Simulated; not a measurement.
## Geometry relaxation, with input and output: Yb (part 1 of 2)

The run: geometry relaxation of Yb (slab, 3 atoms in the cell). Method and program: DFT, PBE, PAW with the program's default frozen-core files, scalar-relativistic, no spin polarisation.

It belongs to a series of runs on one base structure; here: atoms relaxed, PAW files. Figures and captions count atoms from 1; the log counts them from 0 in places.

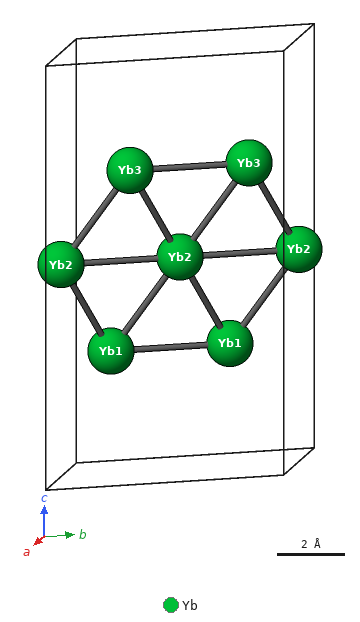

*The structure as given in the input (ball-and-stick view of the 1 × 2 repeat of the cell, with the vacuum cut short, seen slightly off an axis; atoms are numbered from 1 in the order of the input). An atom can appear more than once, as a periodic image.*

Key numbers

```tsv
quantity	value
outcome	converged
electrons treated	72
free energy	−41384.2459 eV
Fermi energy	2.929 eV
final volume	260.26 Å³
largest force (length of the vector) at the end	0.002 eV/Å
hardware	2 threads of Arm Neoverse V2, 24 GiB of memory available, shared host
wall time	35 s (CPU time 68 s)
peak memory	0.53 GiB
```

Notes

The program warns: the SCF threshold is looser than advised for the printed stress; the exchange-correlation potential is rough where the density is thin.

Input file
```yaml
crystal:
  lattice:
    - [3.6933394647, 0.0, 0.0]
    - [-1.8466697323, 3.1985258012, 0.0]
    - [0.0, 0.0, 22.0312]
  atoms:
    - { symbol: Yb, position: [0.1666666665, 0.3333333335, 0.363121435] }
    - { symbol: Yb, position: [0.5000000005, 0.9999999995, 0.4999999996] }
    - { symbol: Yb, position: [0.8333333335, 0.6666666665, 0.636878565] }
kpoints:
  mp_grid: { grid: [11, 11, 1] }
scf:
  occupations: { method: fermi_dirac, width: 0.08 }
hamiltonian:
  xc: pbe
  pseudopotentials: { kind: paw }
output:
  forces: true
  stress: true
  eigenvalues: true
  write_density: true
  write_potential: true
  elf: true
  volumetric_format: npy
relax:
  f_tol: 0.01
  max_steps: 40
efield:
  axis: 3
  amplitude: 0
  dipole_correction: true
```

Launch command:
```bash
dft run input.yaml --threads 2 --pin off --max-ram 6144MiB --backend cpu --events-out ev --progress --plain --runs-dir out
```

Output
```
Warning: output.stress: scf.convergence.dr2_threshold = 1e-7 eV (the SCF's general default) is looser than the 3e-10 eV advised for a printed stress (1e-10 eV for each atom of the cell: 3). What an SCF threshold leaves in a stress goes as its square root, and in the free energy as the threshold itself, and one threshold admits the most on a small cell: of the crystals measured, under no hybrid functional and no lock of the moments, on runs that ended without the residual-converged pass, on stresses that held no estimate of that error, the worst erred by over 100 MPa in a component at 1e-7 eV an atom and by under 5 at 1e-10. Every solve of this run answers to scf.convergence.dr2_threshold, and the tensor of one is reported: a single SCF on the reported geometry and on this run's grids (its basis.xc_grid and basis.ecutrho_ratio typed), with scf.convergence.dr2_threshold at 3e-10 eV or tighter, prints it and tightens no other solve. Else set scf.convergence.dr2_threshold to 3e-10 eV or tighter. The threshold is an SCF's pass mark: one that does not reach it within its budget of iterations ends unconverged, or closes short of it on a stop that the run arms, and scf.convergence.dr2_threshold's page says what that costs each kind of run
Engine: dft, aarch64-unknown-linux-gnu
Pseudopotentials: kind: paw
Pseudopotential: Yb, paw, valence charge 24, recommended cutoff 420 eV (normal), Yb.paw
Functional definition: PBE
  parameter kappa = 0.804
  parameter beta = 0.06672455060314922
  exchange = pbe_x(kappa = kappa, mu = beta*pi^2/3)
  correlation = pbe_c(beta = beta)
Crystal: 3 atoms, lattice volume = 260.260 Å³
Basis set: ecut = 420 eV, 5113 PW (Γ), exchange–correlation on 50×50×300 points (8 copies of the dense FFT grid, shifted against one another)
Bands: 44, of which v1, the nominal top of the filled ones, is band 36 counted from 1 (35 counted from 0)
Symmetry: 6 space group operations
k-points: 16 of 121 (time reversal used)
Non-local potential: Yb, projectors of the file, l = 0: 3, l = 1: 2, l = 2: 2, l = 3: 3
PAW form: soft (Blöchl's): semilocal exchange-correlation on the pseudo side does not see the compensation charge
PAW one-centre angular grid: Yb, 590 points (default); XC on 64 Gauss nodes
Initial density: superposition of atomic densities (neutral atoms: chi_scale 0, normalization atom), corrected by the library's trained network
Initial wavefunctions: pseudopotential atomic-orbital guess
Functional: x = pbe(κ = 0.804, μ = 0.2195149727645171), c = pbe(β = 0.06672455060314922)
SCF iter   1: F=—  HF=-41384.272159 eV  |F-HF|=—  |Δ(HF+E_count)|=         —  Δρ=5.75e-3  dr2=9.94e-2  ethr=1.77e-3  p=0.000 e·Å  D=5.23e-11 V/Å  ΔV_dip=-0.00 eV  dr2_dipole=2.44e-8  V_vac-E_F(+/−)=2.82/2.82 eV  ⟨swp⟩=7.5  Hψ=3005  notcnv=0
efield: sawtooth ramp at fractional position 0.9500 (placed from the atoms, in the widest stretch of the axis that holds none; the zero of the levels goes with the place), width 0.1000; the density the first Hamiltonian is built on has a dipole p = 0.000 e·Å; the dipole correction subtracts the counter field D = 5.23e-11 V/Å, which shifts the + side's vacuum level by -0.00 eV against the − side's; the planar-averaged density in the ramp window peaks in size at 2.8e-5 e/Å³
preconditioner: auto → LDOS  [insulator: Δε(μ)=0.187 eV  Ē_g=8.591 eV  σ=0.080 eV  W_gap=0.53  n_scr=56 (ndim 8)  ℏωp=18.7 eV  f_vac=0.540  D(μ)=3.96/eV (n_scr^D=10)  ε∞_Penn≈5.7  β→1.0]
SCF iter   2: F=—  HF=-41384.537578 eV  |F-HF|=—  |Δ(HF+E_count)|=   2.65e-1  Δρ=5.61e-2  dr2=7.11e0  ethr=1.38e-4  p=-0.000 e·Å  D=-5.51e-6 V/Å  ΔV_dip=0.00 eV  dr2_dipole=3.65e-7  V_vac-E_F(+/−)=2.68/2.68 eV  ⟨swp⟩=3.2  Hψ=1624  notcnv=0
SCF iter   3: F=—  HF=-41384.247624 eV  |F-HF|=—  |Δ(HF+E_count)|=   2.90e-1  Δρ=4.98e-3  dr2=6.23e-2  ethr=1.38e-4  p=-0.000 e·Å  D=-2.01e-6 V/Å  ΔV_dip=0.00 eV  dr2_dipole=5.87e-8  V_vac-E_F(+/−)=2.88/2.88 eV  ⟨swp⟩=3.1  Hψ=1752  notcnv=0
SCF iter   4: F=—  HF=-41384.251213 eV  |F-HF|=—  |Δ(HF+E_count)|=   3.59e-3  Δρ=6.40e-3  dr2=1.05e-1  ethr=8.65e-5  p=-0.000 e·Å  D=-1.90e-7 V/Å  ΔV_dip=0.00 eV  dr2_dipole=6.42e-9  V_vac-E_F(+/−)=2.86/2.86 eV  ⟨swp⟩=2.1  Hψ=1187  notcnv=0
SCF iter   5: F=—  HF=-41384.243408 eV  |F-HF|=—  |Δ(HF+E_count)|=   7.80e-3  Δρ=2.58e-3  dr2=1.58e-2  ethr=8.65e-5  p=-0.000 e·Å  D=-5.78e-7 V/Å  ΔV_dip=0.00 eV  dr2_dipole=1.95e-9  V_vac-E_F(+/−)=2.87/2.87 eV  ⟨swp⟩=2.1  Hψ=969  notcnv=0
SCF iter   6: F=—  HF=-41384.242886 eV  |F-HF|=—  |Δ(HF+E_count)|=   5.21e-4  Δρ=2.24e-3  dr2=1.42e-2  ethr=2.20e-5  p=-0.000 e·Å  D=-4.09e-7 V/Å  ΔV_dip=0.00 eV  dr2_dipole=1.65e-9  V_vac-E_F(+/−)=2.87/2.87 eV  ⟨swp⟩=1.4  Hψ=734  notcnv=0
SCF iter   7: F=—  HF=-41384.242191 eV  |F-HF|=—  |Δ(HF+E_count)|=   6.95e-4  Δρ=1.56e-3  dr2=6.37e-3  ethr=1.97e-5  p=0.000 e·Å  D=8.69e-7 V/Å  ΔV_dip=-0.00 eV  dr2_dipole=8.03e-9  V_vac-E_F(+/−)=2.86/2.86 eV  ⟨swp⟩=2.2  Hψ=1068  notcnv=0
SCF iter   8: F=—  HF=-41384.241895 eV  |F-HF|=—  |Δ(HF+E_count)|=   2.96e-4  Δρ=1.84e-4  dr2=1.77e-4  ethr=8.84e-6  p=0.000 e·Å  D=3.59e-7 V/Å  ΔV_dip=-0.00 eV  dr2_dipole=2.57e-10  V_vac-E_F(+/−)=2.86/2.86 eV  ⟨swp⟩=1.3  Hψ=717  notcnv=0
SCF iter   9: F=—  HF=-41384.242004 eV  |F-HF|=—  |Δ(HF+E_count)|=   1.08e-4  Δρ=6.84e-4  dr2=1.58e-3  ethr=2.46e-7  p=-0.000 e·Å  D=-4.70e-7 V/Å  ΔV_dip=0.00 eV  dr2_dipole=5.79e-8  V_vac-E_F(+/−)=2.85/2.85 eV  ⟨swp⟩=2.0  Hψ=1230  notcnv=0
SCF iter  10: F=—  HF=-41384.242053 eV  |F-HF|=—  |Δ(HF+E_count)|=   4.90e-5  Δρ=8.14e-4  dr2=2.19e-3  ethr=2.46e-7  p=0.000 e·Å  D=5.62e-6 V/Å  ΔV_dip=-0.00 eV  dr2_dipole=4.09e-6  V_vac-E_F(+/−)=2.85/2.85 eV  ⟨swp⟩=2.0  Hψ=1044  notcnv=0
SCF iter  11: F=—  HF=-41384.241959 eV  |F-HF|=—  |Δ(HF+E_count)|=   9.38e-5  Δρ=3.32e-4  dr2=3.55e-4  ethr=2.46e-7  p=-0.000 e·Å  D=-2.47e-6 V/Å  ΔV_dip=0.00 eV  dr2_dipole=9.02e-7  V_vac-E_F(+/−)=2.84/2.84 eV  ⟨swp⟩=2.3  Hψ=993  notcnv=0
SCF iter  12: F=—  HF=-41384.241934 eV  |F-HF|=—  |Δ(HF+E_count)|=   2.53e-5  Δρ=6.40e-5  dr2=9.18e-6  ethr=2.46e-7  p=-0.000 e·Å  D=-7.48e-8 V/Å  ΔV_dip=0.00 eV  dr2_dipole=4.74e-9  V_vac-E_F(+/−)=2.84/2.84 eV  ⟨swp⟩=2.0  Hψ=984  notcnv=0
SCF iter  13: F=—  HF=-41384.241937 eV  |F-HF|=—  |Δ(HF+E_count)|=   3.53e-6  Δρ=1.49e-4  dr2=7.70e-5  ethr=1.28e-8  p=-0.000 e·Å  D=-1.07e-6 V/Å  ΔV_dip=0.00 eV  dr2_dipole=2.88e-7  V_vac-E_F(+/−)=2.84/2.84 eV  ⟨swp⟩=2.0  Hψ=1102  notcnv=0
SCF iter  14: F=—  HF=-41384.241933 eV  |F-HF|=—  |Δ(HF+E_count)|=   3.65e-6  Δρ=4.01e-5  dr2=4.56e-6  ethr=1.28e-8  p=0.000 e·Å  D=3.82e-7 V/Å  ΔV_dip=-0.00 eV  dr2_dipole=6.99e-8  V_vac-E_F(+/−)=2.84/2.84 eV  ⟨swp⟩=2.0  Hψ=1047  notcnv=0
SCF iter  15: F=-41384.241933 eV  HF=-41384.241933 eV  |F-HF|=8.03e-8  |Δ(HF+E_count)|=   9.42e-8  Δρ=7.02e-6  dr2=2.34e-7  ethr=3.47e-9  p=-0.000 e·Å  D=-5.25e-8 V/Å  ΔV_dip=0.00 eV  dr2_dipole=3.36e-9  V_vac-E_F(+/−)=2.84/2.84 eV  ⟨swp⟩=13.6  Hψ=7302  notcnv=0
SCF 1 converged in 15 iterations: F = -41384.241933 eV  dr2 = 2.34e-7
  greatest PAW one-centre occupation: 0.997 electrons in one spin orbital (limit 2), on the Yb atom at site 1 (counted from 0), in its partial waves of l = 0
relax step   1: F+E_penalty+E_count = -41384.24193321 eV  Δ(F+E_penalty+E_count) = +0.000e0 eV  max|allowed force component| = 6.518e-2 eV/Å  Δτ_max = 0.0000 Å  (15 SCF iters, dr2 threshold 2.50e-6 eV, accepted)
Initial density: handed on by an earlier stage of this run
Initial wavefunctions: those handed on with the density
iter 1 solved again at ethr=9.31e-5 eV; its pass at ethr=3.10e-3 eV (dr2=6.71e-2 eV) is discarded
SCF iter   1: F=—  HF=-41384.250226 eV  |F-HF|=—  |Δ(HF+E_count)|=         —  Δρ=2.31e-3  dr2=6.54e-2  ethr=9.31e-5  p=-0.000 e·Å  D=-5.25e-8 V/Å  ΔV_dip=0.00 eV  dr2_dipole=3.70e-9  V_vac-E_F(+/−)=2.85/2.85 eV  ⟨swp⟩=1.2  Hψ=1961  notcnv=0
efield: sawtooth ramp at fractional position 0.9500 (handed on by an earlier solve), width 0.1000; the density the first Hamiltonian is built on has a dipole p = -0.000 e·Å; the dipole correction subtracts the counter field D = -5.25e-8 V/Å, which shifts the + side's vacuum level by +0.00 eV against the − side's; the planar-averaged density in the ramp window peaks in size at 6.9e-6 e/Å³
preconditioner: auto → LDOS  [insulator: Δε(μ)=0.216 eV  Ē_g=8.554 eV  σ=0.080 eV  W_gap=0.58  n_scr=56 (ndim 8)  ℏωp=18.7 eV  f_vac=0.553  D(μ)=4.95/eV (n_scr^D=12)  ε∞_Penn≈5.8  β→1.0]
SCF iter   2: F=—  HF=-41384.267757 eV  |F-HF|=—  |Δ(HF+E_count)|=   1.75e-2  Δρ=7.54e-3  dr2=1.60e-1  ethr=9.08e-5  p=-0.000 e·Å  D=-4.73e-7 V/Å  ΔV_dip=0.00 eV  dr2_dipole=2.24e-8  V_vac-E_F(+/−)=2.80/2.80 eV  ⟨swp⟩=4.0  Hψ=1472  notcnv=0  recentre
SCF iter   3: F=—  HF=-41384.253830 eV  |F-HF|=—  |Δ(HF+E_count)|=   1.39e-2  Δρ=9.01e-3  dr2=2.16e-1  ethr=9.08e-5  p=0.000 e·Å  D=6.53e-8 V/Å  ΔV_dip=-0.00 eV  dr2_dipole=9.67e-10  V_vac-E_F(+/−)=2.80/2.80 eV  ⟨swp⟩=3.4  Hψ=1449  notcnv=0
SCF iter   4: F=—  HF=-41384.245350 eV  |F-HF|=—  |Δ(HF+E_count)|=   8.48e-3  Δρ=9.81e-4  dr2=4.78e-3  ethr=9.08e-5  p=0.000 e·Å  D=1.51e-8 V/Å  ΔV_dip=-0.00 eV  dr2_dipole=1.40e-9  V_vac-E_F(+/−)=2.83/2.83 eV  ⟨swp⟩=2.4  Hψ=1206  notcnv=0
SCF iter   5: F=—  HF=-41384.245240 eV  |F-HF|=—  |Δ(HF+E_count)|=   1.10e-4  Δρ=4.41e-4  dr2=4.62e-4  ethr=6.64e-6  p=-0.000 e·Å  D=-2.45e-7 V/Å  ΔV_dip=0.00 eV  dr2_dipole=4.64e-9  V_vac-E_F(+/−)=2.81/2.81 eV  ⟨swp⟩=1.1  Hψ=723  notcnv=0
SCF iter   6: F=—  HF=-41384.245215 eV  |F-HF|=—  |Δ(HF+E_count)|=   2.54e-5  Δρ=1.94e-4  dr2=1.91e-4  ethr=6.41e-7  p=-0.000 e·Å  D=-9.38e-9 V/Å  ΔV_dip=0.00 eV  dr2_dipole=2.86e-10  V_vac-E_F(+/−)=2.81/2.81 eV  ⟨swp⟩=2.5  Hψ=1232  notcnv=0
SCF iter   7: F=—  HF=-41384.245266 eV  |F-HF|=—  |Δ(HF+E_count)|=   5.12e-5  Δρ=2.44e-4  dr2=2.34e-4  ethr=2.65e-7  p=-0.000 e·Å  D=-1.60e-8 V/Å  ΔV_dip=0.00 eV  dr2_dipole=1.76e-10  V_vac-E_F(+/−)=2.81/2.81 eV  ⟨swp⟩=1.1  Hψ=732  notcnv=0
SCF iter   8: F=—  HF=-41384.245261 eV  |F-HF|=—  |Δ(HF+E_count)|=   4.56e-6  Δρ=9.38e-5  dr2=3.65e-5  ethr=2.65e-7  p=0.000 e·Å  D=8.78e-9 V/Å  ΔV_dip=-0.00 eV  dr2_dipole=4.55e-11  V_vac-E_F(+/−)=2.81/2.81 eV  ⟨swp⟩=1.0  Hψ=704  notcnv=0
SCF iter   9: F=—  HF=-41384.245261 eV  |F-HF|=—  |Δ(HF+E_count)|=   3.38e-7  Δρ=4.44e-5  dr2=6.61e-6  ethr=5.07e-8  p=0.000 e·Å  D=1.47e-8 V/Å  ΔV_dip=-0.00 eV  dr2_dipole=1.60e-12  V_vac-E_F(+/−)=2.81/2.81 eV  ⟨swp⟩=1.0  Hψ=704  notcnv=0
SCF iter  10: F=—  HF=-41384.245261 eV  |F-HF|=—  |Δ(HF+E_count)|=   2.08e-7  Δρ=1.11e-5  dr2=5.26e-7  ethr=9.18e-9  p=0.000 e·Å  D=9.15e-10 V/Å  ΔV_dip=-0.00 eV  dr2_dipole=7.30e-12  V_vac-E_F(+/−)=2.81/2.81 eV  ⟨swp⟩=1.0  Hψ=704  notcnv=0
SCF iter  11: F=—  HF=-41384.245261 eV  |F-HF|=—  |Δ(HF+E_count)|=   1.16e-7  Δρ=1.42e-5  dr2=6.60e-7  ethr=3.69e-10  p=0.000 e·Å  D=3.63e-8 V/Å  ΔV_dip=-0.00 eV  dr2_dipole=1.70e-10  V_vac-E_F(+/−)=2.81/2.81 eV  ⟨swp⟩=13.1  Hψ=6281  notcnv=0
SCF iter  12: F=—  HF=-41384.245261 eV  |F-HF|=—  |Δ(HF+E_count)|=   7.30e-9  Δρ=7.86e-6  dr2=3.17e-7  ethr=7.31e-10  p=-0.000 e·Å  D=-1.40e-7 V/Å  ΔV_dip=0.00 eV  dr2_dipole=2.60e-9  V_vac-E_F(+/−)=2.81/2.81 eV  ⟨swp⟩=1.0  Hψ=704  notcnv=0
SCF iter  13: F=-41384.245261 eV  HF=-41384.245261 eV  |F-HF|=3.00e-8  |Δ(HF+E_count)|=   1.06e-8  Δρ=2.64e-6  dr2=3.10e-8  ethr=3.69e-10  p=0.000 e·Å  D=4.29e-8 V/Å  ΔV_dip=-0.00 eV  dr2_dipole=4.73e-10  V_vac-E_F(+/−)=2.81/2.81 eV  ⟨swp⟩=9.6  Hψ=5331  notcnv=0
SCF 2 converged in 13 iterations: F = -41384.245261 eV  dr2 = 3.10e-8
relax step   2: F+E_penalty+E_count = -41384.24526081 eV  Δ(F+E_penalty+E_count) = -3.328e-3 eV  max|allowed force component| = 2.758e-2 eV/Å  Δτ_max = 0.0356 Å  (13 SCF iters, dr2 threshold 2.66e-7 eV, accepted)
SCF iter   1: F=—  HF=-41384.248546 eV  |F-HF|=—  |Δ(HF+E_count)|=         —  Δρ=1.75e-3  dr2=3.69e-2  ethr=4.83e-4  p=0.000 e·Å  D=4.29e-8 V/Å  ΔV_dip=-0.00 eV  dr2_dipole=4.10e-10  V_vac-E_F(+/−)=2.82/2.82 eV  ⟨swp⟩=3.8  Hψ=1346  notcnv=0
efield: sawtooth ramp at fractional position 0.9500 (handed on by an earlier solve), width 0.1000; the density the first Hamiltonian is built on has a dipole p = 0.000 e·Å; the dipole correction subtracts the counter field D = 4.29e-8 V/Å, which shifts the + side's vacuum level by -0.00 eV against the − side's; the planar-averaged density in the ramp window peaks in size at 6.2e-6 e/Å³
preconditioner: auto → LDOS  [insulator: Δε(μ)=0.211 eV  Ē_g=8.555 eV  σ=0.080 eV  W_gap=0.56  n_scr=56 (ndim 8)  ℏωp=18.7 eV  f_vac=0.553  D(μ)=4.86/eV (n_scr^D=12)  ε∞_Penn≈5.8  β→1.0]
SCF iter   2: F=—  HF=-41384.259621 eV  |F-HF|=—  |Δ(HF+E_count)|=   1.11e-2  Δρ=6.06e-3  dr2=1.00e-1  ethr=5.13e-5  p=-0.000 e·Å  D=-1.67e-7 V/Å  ΔV_dip=0.00 eV  dr2_dipole=9.65e-9  V_vac-E_F(+/−)=2.79/2.79 eV  ⟨swp⟩=3.1  Hψ=1564  notcnv=0  defer=1  recentre
SCF iter   3: F=—  HF=-41384.249719 eV  |F-HF|=—  |Δ(HF+E_count)|=   9.90e-3  Δρ=5.50e-3  dr2=7.58e-2  ethr=5.13e-5  p=0.000 e·Å  D=1.27e-7 V/Å  ΔV_dip=-0.00 eV  dr2_dipole=5.46e-10  V_vac-E_F(+/−)=2.79/2.79 eV  ⟨swp⟩=3.3  Hψ=1425  notcnv=0  defer=1
SCF iter   4: F=—  HF=-41384.245991 eV  |F-HF|=—  |Δ(HF+E_count)|=   3.73e-3  Δρ=7.42e-4  dr2=2.71e-3  ethr=5.13e-5  p=0.000 e·Å  D=8.27e-8 V/Å  ΔV_dip=-0.00 eV  dr2_dipole=1.27e-10  V_vac-E_F(+/−)=2.80/2.80 eV  ⟨swp⟩=2.0  Hψ=1024  notcnv=0  defer=1
SCF iter   5: F=—  HF=-41384.245918 eV  |F-HF|=—  |Δ(HF+E_count)|=   7.23e-5  Δρ=3.40e-4  dr2=3.32e-4  ethr=3.77e-6  p=-0.000 e·Å  D=-8.54e-8 V/Å  ΔV_dip=0.00 eV  dr2_dipole=2.26e-9  V_vac-E_F(+/−)=2.79/2.79 eV  ⟨swp⟩=1.1  Hψ=805  notcnv=0  defer=1
SCF iter   6: F=—  HF=-41384.245905 eV  |F-HF|=—  |Δ(HF+E_count)|=   1.33e-5  Δρ=7.28e-5  dr2=2.22e-5  ethr=4.61e-7  p=0.000 e·Å  D=1.61e-7 V/Å  ΔV_dip=-0.00 eV  dr2_dipole=1.72e-9  V_vac-E_F(+/−)=2.79/2.79 eV  ⟨swp⟩=1.2  Hψ=709  notcnv=0  defer=1
SCF iter   7: F=—  HF=-41384.245934 eV  |F-HF|=—  |Δ(HF+E_count)|=   2.90e-5  Δρ=1.28e-4  dr2=5.13e-5  ethr=3.08e-8  p=-0.000 e·Å  D=-6.47e-8 V/Å  ΔV_dip=0.00 eV  dr2_dipole=3.91e-9  V_vac-E_F(+/−)=2.79/2.79 eV  ⟨swp⟩=2.1  Hψ=1218  notcnv=0  defer=1
SCF iter   8: F=—  HF=-41384.245935 eV  |F-HF|=—  |Δ(HF+E_count)|=   3.93e-7  Δρ=8.08e-5  dr2=2.66e-5  ethr=3.08e-8  p=0.000 e·Å  D=3.10e-8 V/Å  ΔV_dip=-0.00 eV  dr2_dipole=7.33e-10  V_vac-E_F(+/−)=2.79/2.79 eV  ⟨swp⟩=1.1  Hψ=704  notcnv=0  defer=1
SCF iter   9: F=—  HF=-41384.245934 eV  |F-HF|=—  |Δ(HF+E_count)|=   5.95e-7  Δρ=3.34e-5  dr2=4.25e-6  ethr=3.08e-8  p=0.000 e·Å  D=4.41e-8 V/Å  ΔV_dip=-0.00 eV  dr2_dipole=2.86e-10  V_vac-E_F(+/−)=2.79/2.79 eV  ⟨swp⟩=1.0  Hψ=703  notcnv=0  defer=1
SCF iter  10: F=—  HF=-41384.245934 eV  |F-HF|=—  |Δ(HF+E_count)|=   8.82e-8  Δρ=6.54e-6  dr2=1.99e-7  ethr=5.90e-9  p=0.000 e·Å  D=6.48e-8 V/Å  ΔV_dip=-0.00 eV  dr2_dipole=2.38e-11  V_vac-E_F(+/−)=2.79/2.79 eV  ⟨swp⟩=1.0  Hψ=711  notcnv=0  defer=1
SCF iter  11: F=-41384.245934 eV  HF=-41384.245934 eV  |F-HF|=4.54e-8  |Δ(HF+E_count)|=   6.29e-8  Δρ=5.63e-6  dr2=7.93e-8  ethr=1.39e-10  p=0.000 e·Å  D=4.78e-8 V/Å  ΔV_dip=-0.00 eV  dr2_dipole=3.51e-12  V_vac-E_F(+/−)=2.79/2.79 eV  ⟨swp⟩=12.3  Hψ=6017  notcnv=0
SCF 3 converged in 11 iterations: F = -41384.245934 eV  dr2 = 7.93e-8
relax step   3: F+E_penalty+E_count = -41384.24593386 eV  Δ(F+E_penalty+E_count) = -6.731e-4 eV  max|allowed force component| = 2.047e-3 eV/Å  Δτ_max = 0.0260 Å  (11 SCF iters, accepted)
```
